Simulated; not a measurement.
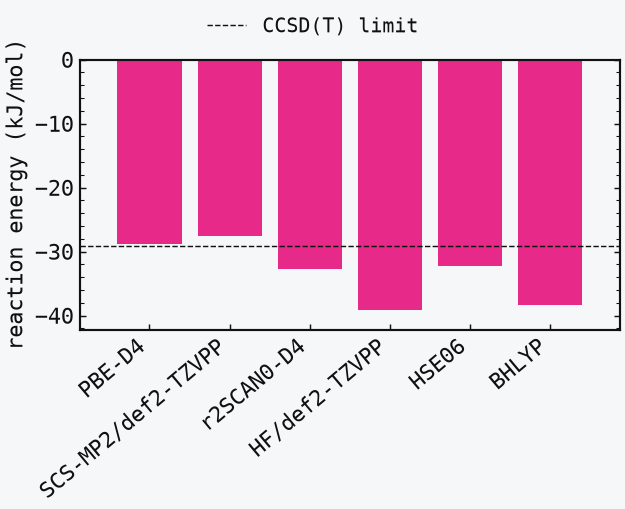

Electronic reaction energy of CHBClFO (FC1OB1Cl) + NH₃ (N) → CH₃BFNO (NB1OC1F) + HCl (Cl) (SMILES in brackets) at several levels (functionals in def2-TZVPP unless a basis is named), isolated molecules at PBE0-D4 triple-zeta geometries, minima by their frequencies, no zero-point or thermal terms. The line is frozen-core CCSD(T) at the basis limit (MP2 extrapolated from triple and quadruple zeta, plus CCSD(T) less MP2 in a smaller set). No dispersion term is added to HSE06 and BHLYP. The distance of SCS-MP2/def2-TZVPP to the limit includes basis error.

**Which level comes closest to the line (CCSD(T) limit), and which misses most?**

Closest PBE-D4 (−28.8 kJ/mol), against −29.1 kJ/mol; farthest HF/def2-TZVPP (−39.1 kJ/mol).

**What range do the values span, the line included?**

From −39.1 kJ/mol (HF/def2-TZVPP) to −27.5 kJ/mol (SCS-MP2/def2-TZVPP).
